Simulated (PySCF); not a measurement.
# C₂H₃AlF₂ (SMILES C=[CH][Al]([F])[F]): what the fields show

```xyz
8

C    -1.3529    0.3728    0.4998
C    -0.4355   -0.5726    0.3296
Al    1.4564   -0.0771    0.1609
F     2.6650   -1.1773   -0.0535
F     1.9086    1.5073    0.2302
H    -2.4073    0.1524    0.5968
H    -1.0835    1.4174    0.5487
H    -0.7418   -1.6136    0.2848
```

Geometry: GFN2-xTB.

These are results of PySCF, PBE0/pcSseg-1, SCF density, gas phase, non-relativistic, not measurements.

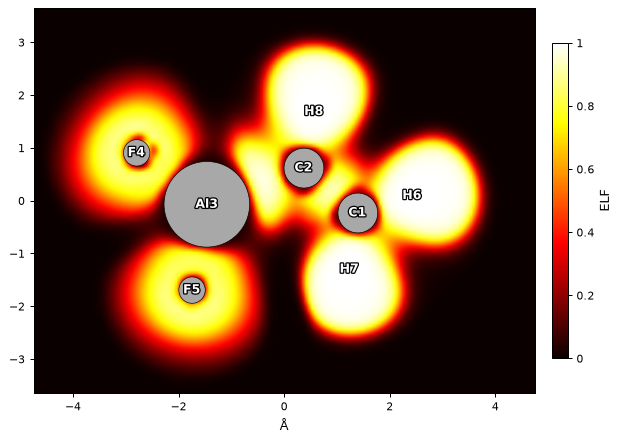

Figure 1. Electron localisation function on the molecular plane. Grey discs cover the atomic cores.

Question: Interpret the plot.

Answer: The section cuts through C, Al, F and H sites. C–C (1.33 Å): the ELF peaks at about 0.90 between the atoms: a short, multiple covalent bond. Al–F (1.65 Å): the ELF peaks at about 0.85 in the valence shell of F, 0.5 Å from its nucleus, and is about 0.30 at the midpoint. C–Al (1.96 Å): the ELF peaks at about 0.95 between the atoms: a shared but strongly polarised pair. C–H (1.08 Å): the ELF climbs to about 1 towards the hydrogen, as it does in any bond to H (an ordinary covalent bond to hydrogen). The ELF also peaks beside F5 and F4, away from the bonds: lone-pair regions.

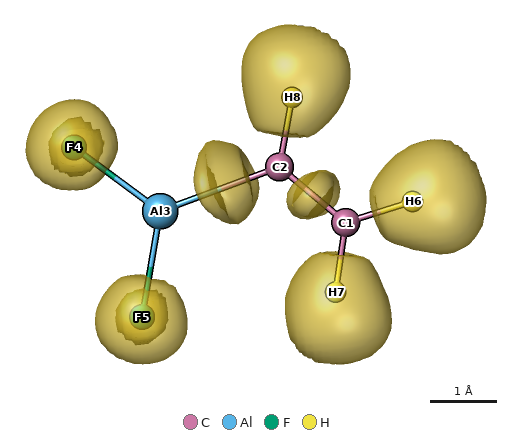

Figure 2. Isosurface of the ELF at 0.8 (yellow), seen across its widest extent. Core shells and regions of very low density are left out.

Question: What do the ELF domains correspond to?

Answer: The ELF exceeds this value in one region between bonded Al–C atoms (shared pairs), one region between bonded C–C atoms (shared pairs), three regions around hydrogen nuclei and two regions wrapped around F (the valence shell of each).

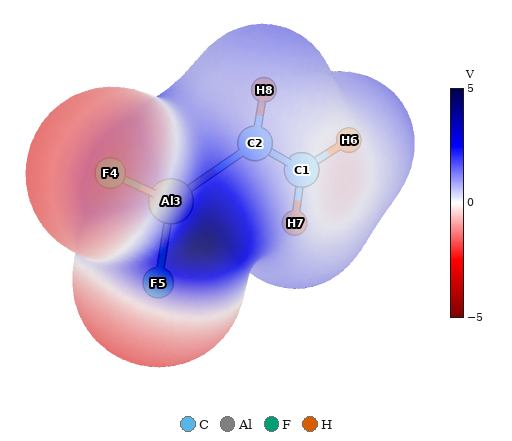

Figure 3. The molecular electrostatic potential painted on the density surface at 0.002 e/bohr³, seen at a tilt; red is negative and blue positive.

Question: Where is the surface potential most negative and most positive?

Answer: The most negative region (about −1.3 V) lies over F4 and F5, the most positive (about +4.4 V) over Al3.

Question: What dipole moment does the calculation give?

Answer: Its dipole moment is 2.48 D.

The PBE0/pcSseg-1 NMR shielding run behind this (8 atoms in its input) took 15 s of wall time on one thread of Arm Neoverse N1, with a peak memory of 0.45 GiB. The host was shared, so the time is rough.
